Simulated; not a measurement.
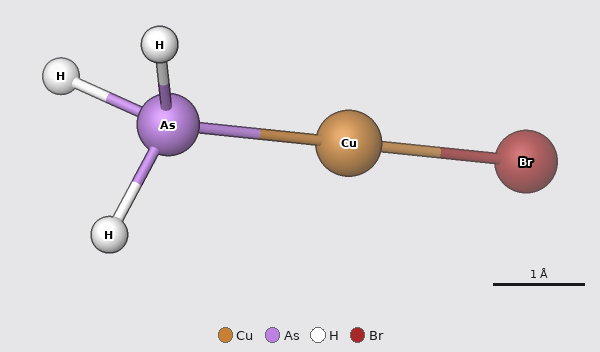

*The input geometry (ball-and-stick view, seen at a tilt). Sticks mark near contacts.*

**CuAsH$_{3}$Br: frequency calculation**

System: CuAsH$_{3}$Br (Cu(AsH3)Br).
Method: RHF-MP2, frozen core/def2-SVP.

The input
```yaml
crystal:
  periodic: [false, false, false]
  atoms:
    - { symbol: Cu, position_ang: [-0.00163, 0.015111, -1.507083] }
    - { symbol: As, position_ang: [0.001021, -0.007969, 0.76188] }
    - { symbol: H, position_ang: [0.820723, -1.026877, 1.48322] }
    - { symbol: H, position_ang: [-1.283937, -0.21849, 1.493319] }
    - { symbol: H, position_ang: [0.468373, 1.199881, 1.505603] }
    - { symbol: Br, position_ang: [-0.004551, 0.038343, -3.736941] }
basis:
  gaussian: { orbitals: def2-SVP }
hamiltonian:
  xc: hf
correlation:
  method: mp2
phonons: {}
```

Machine: 1 thread of Arm Neoverse V2, 112 GiB of memory available, shared host.

Launch command:
```bash
dft run input.yaml --threads 1 --pin off --max-ram 2560MiB --backend cpu --events-out ev --progress --plain --runs-dir out
```

Log
```
Engine: dft, aarch64-unknown-linux-gnu
Functional definition: HF
  exchange = exact_x
  correlation = 0
these checks for a lower state are left out or cut short: cluster_reference
1206 factors; integrals over basis functions are off by at most 3.0e-4 eV
mean field evaluation 1: about -175414.0810 eV, gradient 5.0e1 eV
mean field evaluation 2: about -175414.2092 eV, gradient 5.0e1 eV
mean field evaluation 4: about -175419.0971 eV, gradient 3.6e0 eV
mean field evaluation 8: about -175419.1733 eV, gradient 5.1e-1 eV
mean field -175419.17463841 eV, -6446.5357645743 hartree, gradient 1.6e-6 eV, S^2 0.000000; 0 other end points of the search recorded, 0 dependent functions left out
23 core orbitals not correlated: weight in the atoms' cores, before any rotation towards them, 1.000 or more for the frozen orbitals, at most 0.000 for the correlated occupied ones
reference -175419.17463841 eV, -6446.5357645743 hartree; 27, 27 occupied and 60, 60 virtual orbitals, 1206 factors
second order -24.11340024 eV of doubles, -0.00000000 eV of singles
the calculation of the forces begins
mean field evaluation 16: about -175418.9885 eV, gradient 9.5e-1 eV
these checks for a lower state are left out or cut short: starts, cluster_reference, orbital_swaps, neighbouring_geometries, increment
1206 factors; integrals over basis functions are off by at most 3.0e-4 eV
mean field -175419.17463643 eV, -6446.5357645017 hartree, gradient 1.8e-6 eV, S^2 0.000000; 0 other end points of the search recorded, 0 dependent functions left out
[... from here on the field's lines of each further geometry are left out, up to the last ...]
23 core orbitals not correlated: weight in the atoms' cores, before any rotation towards them, 1.000 or more for the frozen orbitals, at most 0.000 for the correlated occupied ones
reference -175419.17244827 eV, -6446.5356840884 hartree; 27, 27 occupied and 60, 60 virtual orbitals, 1206 factors
second order -24.11555119 eV of doubles, -0.00000000 eV of singles
the calculation of the forces begins
these checks for a lower state are left out or cut short: starts, cluster_reference, orbital_swaps, neighbouring_geometries, increment
1206 factors; integrals over basis functions are off by at most 3.0e-4 eV
mean field -175419.17674705 eV, -6446.5358420655 hartree, gradient 1.8e-6 eV, S^2 0.000000; 0 other end points of the search recorded, 0 dependent functions left out
23 core orbitals not correlated: weight in the atoms' cores, before any rotation towards them, 1.000 or more for the frozen orbitals, at most 0.000 for the correlated occupied ones
reference -175419.17674705 eV, -6446.5358420655 hartree; 27, 27 occupied and 60, 60 virtual orbitals, 1206 factors
second order -24.11124998 eV of doubles, -0.00000000 eV of singles
the calculation of the forces begins
Total energy: -175443.28803865 eV, -6447.4219156886 hartree
Atom 0 at    -0.001630     0.015111    -1.507083 Å, force     0.000060    -0.000075    -0.000327 eV/Å
Atom 1 at     0.001021    -0.007969     0.761880 Å, force    -0.000441     0.000701     0.000060 eV/Å
Atom 2 at     0.820723    -1.026877     1.483220 Å, force    -0.000144     0.000107    -0.000157 eV/Å
Atom 3 at    -1.283937    -0.218490     1.493319 Å, force     0.000272    -0.000323    -0.000068 eV/Å
Atom 4 at     0.468373     1.199881     1.505603 Å, force     0.000212    -0.000330    -0.000054 eV/Å
Atom 5 at    -0.004551     0.038343    -3.736941 Å, force     0.000041    -0.000080     0.000546 eV/Å
Dipole moment:     0.002180    -0.017926     1.736501 e Å
Vibrations: 70.58 70.59 188.71 359.36 391.31 391.36 959.43 1067.62 1067.65 2397.41 2402.20 2402.24 cm⁻¹, zero-point energy 0.729552 eV
Checks for a lower state left out: cluster_reference
```

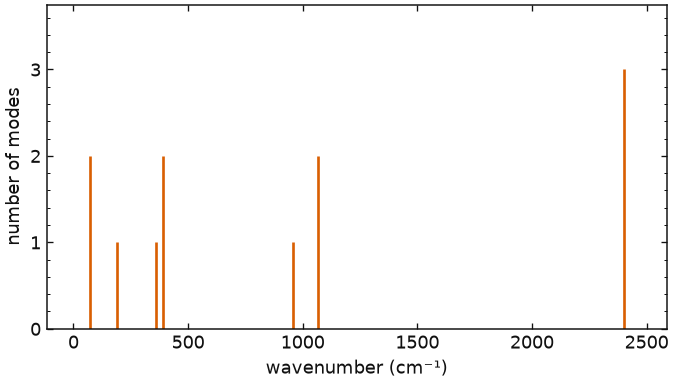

*Harmonic vibrational wavenumbers from the force constants; neighbouring modes closer than 11 cm⁻¹ are counted in one stick.*

12 modes from 71 to 2402 cm⁻¹, none imaginary.

Results in brief

```csv
quantity,value
outcome,converged
total energy,−175443.2880 eV
mean-field energy,−175419.1746 eV
largest force (length of the vector),0.001 eV/Å
wall time,6.8 min
peak memory,0.31 GiB
```
